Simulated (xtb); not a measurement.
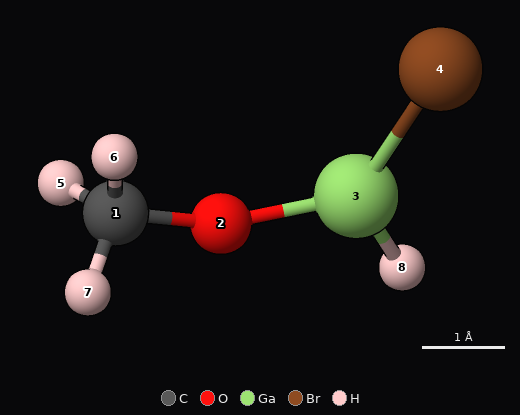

Figure 1. The input geometry (ball-and-stick view, seen at a tilt; atoms are numbered from 1 in the order of the input). Sticks mark near contacts. Bond lengths as drawn: Br–Ga 2.27 Å, C–H 1.09 Å, C–O 1.42 Å, Ga–H 1.51 Å and Ga–O 1.71 Å.

**Geometry relaxation, with input and output: CH₄BrGaO (part 1 of 4)**

The run: geometry relaxation of CH₄BrGaO. Method and program: GFN1-xTB (xtb 6.7.1).

The geometry comes from this level: GFN2-xTB.

## The program's output
```
* xtb version 6.7.1
   ID    Z sym.   atoms
    1    6 C      1
    2    8 O      2
    3   31 Ga     3
    4   35 Br     4
    5    1 H      5-8

           -------------------------------------------------
          |                Calculation Setup                |
           -------------------------------------------------

          program call               : xtb geom.xyz --ohess vtight --gfn 1
          coordinate file            : geom.xyz
          omp threads                :                     1

           -------------------------------------------------
          |                 G F N 1 - x T B                 |
           -------------------------------------------------

      * Hamiltonian:
        H0-scaling (s, p, d)           1.850000    2.250000    2.000000
        zeta-weighting                 0.000000
      * Dispersion:
        s8                             2.400000
        a1                             0.630000
        a2                             5.000000
        s9                             0.000000
      * Repulsion:
        kExp                           1.500000
        rExp                           1.000000
      * Coulomb:
        alpha                          2.000000
        third order                    atomic
        anisotropic                    false
      * Halogen bond correction:
        rad-scale                      1.300000
        damping                        0.440000

          ...................................................
          :                      SETUP                      :
          :.................................................:
          :  # basis functions                  36          :
          :  # atomic orbitals                  34          :
          :  # shells                           18          :
          :  # electrons                        24          :
          :  # halogen bonds                     1          :
          :  max. iterations                   250          :
          :  Hamiltonian                  GFN1-xTB          :
          :  restarted?                      false          :
          :  GBSA solvation                  false          :
          :  PC potential                    false          :
          :  electronic temp.          300.0000000     K    :
          :  accuracy                    1.0000000          :
          :  -> integral cutoff          0.2500000E+02      :
          :  -> integral neglect         0.1000000E-07      :
          :  -> SCF convergence          0.1000000E-05 Eh   :
          :  -> wf. convergence          0.2000000E-04 e    :
          :  Broyden damping             0.4000000          :
          :  net charge                          0          :
          :  unpaired electrons                  0          :
          ...................................................

 iter      E             dE          RMSdq      gap      omega  full diag
   1    -14.0951239 -0.140951E+02  0.713E+00    4.70       0.0  T
   2    -14.2501855 -0.155062E+00  0.444E+00    5.16       1.0  T
   3    -14.3422898 -0.921044E-01  0.247E+00    6.11       1.0  T
   4    -14.3426966 -0.406780E-03  0.510E-01    6.06       1.0  T
   5    -14.3447692 -0.207260E-02  0.275E-01    6.03       1.0  T
   6    -14.3459308 -0.116158E-02  0.338E-02    6.05       1.0  T
   7    -14.3459378 -0.703388E-05  0.246E-02    6.05       1.4  T
   8    -14.3459448 -0.694724E-05  0.815E-03    6.06       4.3  T
   9    -14.3459456 -0.808137E-06  0.215E-03    6.06      16.5  T
  10    -14.3459456 -0.530262E-07  0.371E-04    6.06      95.4  T
  11    -14.3459457 -0.160666E-08  0.351E-05    6.06    1007.7  T
  12    -14.3459457 -0.160938E-10  0.108E-05    6.06    3283.8  T

   *** convergence criteria satisfied after 12 iterations ***

         #    Occupation            Energy/Eh            Energy/eV
      -------------------------------------------------------------
         1        2.0000           -0.7389942             -20.1091
       ...           ...                  ...                  ...
         6        2.0000           -0.5502270             -14.9724
         7        2.0000           -0.5078419             -13.8191
         8        2.0000           -0.4664942             -12.6940
         9        2.0000           -0.4539931             -12.3538
        10        2.0000           -0.4444939             -12.0953
        11        2.0000           -0.4397143             -11.9652
        12        2.0000           -0.4313115             -11.7366 (HOMO)
        13                         -0.2087529              -5.6805 (LUMO)
        14                         -0.1638854              -4.4595
        15                         -0.1282800              -3.4907
        16                         -0.1093440              -2.9754
        17                         -0.1066647              -2.9025
       ...                                ...                  ...
        34                          0.9501982              25.8562
      -------------------------------------------------------------
                  HL-Gap            0.2225586 Eh            6.0561 eV
             Fermi-level           -0.3200322 Eh           -8.7085 eV

 SCC (total)                   0 d,  0 h,  0 min,  0.007 sec
 SCC setup                      ...        0 min,  0.000 sec (  0.945%)
 Dispersion                     ...        0 min,  0.000 sec (  0.371%)
 classical contributions        ...        0 min,  0.000 sec (  0.221%)
 integral evaluation            ...        0 min,  0.002 sec ( 23.740%)
 iterations                     ...        0 min,  0.003 sec ( 33.817%)
 molecular gradient             ...        0 min,  0.003 sec ( 39.311%)
 printout                       ...        0 min,  0.000 sec (  1.472%)

         :::::::::::::::::::::::::::::::::::::::::::::::::::::
         ::                     SUMMARY                     ::
         :::::::::::::::::::::::::::::::::::::::::::::::::::::
         :: total energy             -14.256542165338 Eh    ::
         :: gradient norm              0.035531243337 Eh/a0 ::
         :: HOMO-LUMO gap              6.056127597058 eV    ::
         ::.................................................::
         :: SCC energy               -14.345945650797 Eh    ::
         :: -> electrostatic           0.050667888036 Eh    ::
         :: repulsion energy           0.091559532516 Eh    ::
         :: dispersion energy         -0.002156047046 Eh    ::
         :: halogen bond corr.        -0.000000000010 Eh    ::
         :: add. restraining           0.000000000000 Eh    ::
         :: total charge              -0.000000000000 e     ::
         :::::::::::::::::::::::::::::::::::::::::::::::::::::

      -----------------------------------------------------------
     |                   =====================                   |
     |                        A N C O P T                        |
     |                   =====================                   |
     |               Approximate Normal Coordinate               |
     |                Rational Function Optimizer                |
      -----------------------------------------------------------
      -----------------------------------------------------------
     |                   =====================                   |
     |                        A N C O P T                        |
     |                   =====================                   |
     |               Approximate Normal Coordinate               |
     |                Rational Function Optimizer                |
      -----------------------------------------------------------

          ...................................................
          :                      SETUP                      :
          :.................................................:
          :   optimization level         verytight          :
          :   max. optcycles                   200          :
          :   ANC micro-cycles                  20          :
          :   degrees of freedom                18          :
          :.................................................:
          :   RF solver                   davidson          :
          :   write xtbopt.log                true          :
          :   linear?                        false          :
          :   energy convergence         0.1000000E-06 Eh   :
          :   grad. convergence          0.2000000E-03 Eh/α :
          :   maxmium RF displ.          1.0000000          :
          :   Hlow (freq-cutoff)         0.1000000E-01      :
          :   Hmax (freq-cutoff)         5.0000000          :
          :   S6 in model hess.         20.0000000          :
          ...................................................

generating ANC from exact Hessian ...
Using Lindh-Hessian (1995)
 Shifting diagonal of input Hessian by    1.0166844166862194E-002
 Lowest  eigenvalues of input Hessian
    0.010000    0.000000    0.000000    0.000000    0.000000    0.000000
    0.000000    0.011553    0.012983    0.013342    0.025517    0.051277
    0.083231    0.116684    0.118590    0.135439    0.145651    0.206785
 Highest eigenvalues
    0.400817    0.454672    0.887790    1.110120    1.144776    1.701375

........................................................................
.............................. CYCLE    1 ..............................
........................................................................

 iter      E             dE          RMSdq      gap      omega  full diag
   1    -14.3459457 -0.143459E+02  0.102E-06    6.06       0.0  T
   2    -14.3459457 -0.266454E-13  0.586E-07    6.06   60371.0  T
   3    -14.3459457  0.213163E-13  0.107E-07    6.06  100000.0  T
     SCC iter.                  ...        0 min,  0.001 sec
     gradient                   ...        0 min,  0.003 sec
 * total energy  :   -14.2565422 Eh     change       -0.1575629E-11 Eh
   gradient norm :     0.0355313 Eh/α   predicted     0.0000000E+00 (-100.00%)
   displ. norm   :     0.2733728 α      lambda       -0.6909275E-02
   maximum displ.:     0.2279408 α      in ANC's #7, #4, #5, ...

........................................................................
.............................. CYCLE    2 ..............................
........................................................................

 iter      E             dE          RMSdq      gap      omega  full diag
   1    -14.3317097 -0.143317E+02  0.367E-01    5.60       0.0  T
   2    -14.3327934 -0.108368E-02  0.250E-01    5.52       1.0  T
   3    -14.3336798 -0.886396E-03  0.672E-02    5.60       1.0  T
   4    -14.3336876 -0.775829E-05  0.240E-02    5.59       1.5  T
   5    -14.3336878 -0.268374E-06  0.471E-03    5.59       7.5  T
   6    -14.3336879 -0.390381E-07  0.414E-04    5.59      85.4  T
   7    -14.3336879 -0.102682E-08  0.108E-04    5.59     327.6  T
   8    -14.3336879 -0.765734E-10  0.192E-05    5.59    1839.1  T
     SCC iter.                  ...        0 min,  0.001 sec
     gradient                   ...        0 min,  0.003 sec
 * total energy  :   -14.2563968 Eh     change        0.1453775E-03 Eh
   gradient norm :     0.0367205 Eh/α   predicted    -0.3712818E-02 (*******%)
   displ. norm   :     0.1515426 α      lambda       -0.3558726E-02
   maximum displ.:     0.0966349 α      in ANC's #5, #7, #11, ...

........................................................................
.............................. CYCLE    3 ..............................
........................................................................

 iter      E             dE          RMSdq      gap      omega  full diag
   1    -14.3382003 -0.143382E+02  0.160E-01    5.84       0.0  T
   2    -14.3384646 -0.264274E-03  0.113E-01    5.83       1.0  T
   3    -14.3386456 -0.180964E-03  0.265E-02    5.83       1.3  T
   4    -14.3386458 -0.262343E-06  0.105E-02    5.83       3.4  T
   5    -14.3386459 -0.260473E-07  0.203E-03    5.83      17.4  T
   6    -14.3386459 -0.647454E-08  0.299E-04    5.83     118.3  T
   7    -14.3386459 -0.304368E-09  0.478E-05    5.83     739.0  T
   8    -14.3386459 -0.194298E-10  0.919E-06    5.83    3846.0  T
     SCC iter.                  ...        0 min,  0.001 sec
     gradient                   ...        0 min,  0.003 sec
 * total energy  :   -14.2587742 Eh     change       -0.2377365E-02 Eh
   gradient norm :     0.0144387 Eh/α   predicted    -0.1820225E-02 ( -23.44%)
   displ. norm   :     0.1311539 α      lambda       -0.6211723E-03
   maximum displ.:     0.0966471 α      in ANC's #4, #5, #7, ...

........................................................................
.............................. CYCLE    4 ..............................
........................................................................

 iter      E             dE          RMSdq      gap      omega  full diag
   1    -14.3398867 -0.143399E+02  0.550E-02    5.91       0.0  T
   2    -14.3399257 -0.390378E-04  0.391E-02    5.89       1.0  T
   3    -14.3399479 -0.222320E-04  0.739E-03    5.89       4.8  T
   4    -14.3399480 -0.443238E-07  0.391E-03    5.89       9.0  T
   5    -14.3399480 -0.214689E-07  0.735E-04    5.89      48.1  T
   6    -14.3399480 -0.840998E-09  0.108E-04    5.89     327.5  T
   7    -14.3399480 -0.452740E-10  0.844E-06    5.89    4187.5  T
     SCC iter.                  ...        0 min,  0.001 sec
     gradient                   ...        0 min,  0.003 sec
 * total energy  :   -14.2591138 Eh     change       -0.3396237E-03 Eh
   gradient norm :     0.0062435 Eh/α   predicted    -0.3159276E-03 (  -6.98%)
   displ. norm   :     0.1027257 α      lambda       -0.1774096E-03
   maximum displ.:     0.0879664 α      in ANC's #4, #5, #6, ...

........................................................................
.............................. CYCLE    5 ..............................
........................................................................

 iter      E             dE          RMSdq      gap      omega  full diag
   1    -14.3393630 -0.143394E+02  0.193E-02    5.88       0.0  T
   2    -14.3393641 -0.108945E-05  0.895E-03    5.87       3.9  T
   3    -14.3393642 -0.152207E-06  0.563E-03    5.87       6.3  T
   4    -14.3393645 -0.222084E-06  0.157E-03    5.87      22.6  T
   5    -14.3393645 -0.108366E-08  0.108E-04    5.87     327.7  T
   6    -14.3393645 -0.103071E-09  0.398E-05    5.87     888.9  T
     SCC iter.                  ...        0 min,  0.001 sec
     gradient                   ...        0 min,  0.003 sec
 * total energy  :   -14.2592628 Eh     change       -0.1490225E-03 Eh
   gradient norm :     0.0040233 Eh/α   predicted    -0.8963950E-04 ( -39.85%)
   displ. norm   :     0.2767985 α      lambda       -0.4166229E-03
   maximum displ.:     0.2232006 α      in ANC's #4, #5, #6, ...

........................................................................
.............................. CYCLE    6 ..............................
........................................................................
```

Run time: the xtb run behind this (8 atoms in its input) took 0.4 s of wall time on one thread of Intel Xeon Platinum 8375C (Ice Lake). Command: `xtb geom.xyz --ohess vtight --gfn 1 > run.log`. The host was shared with other jobs.
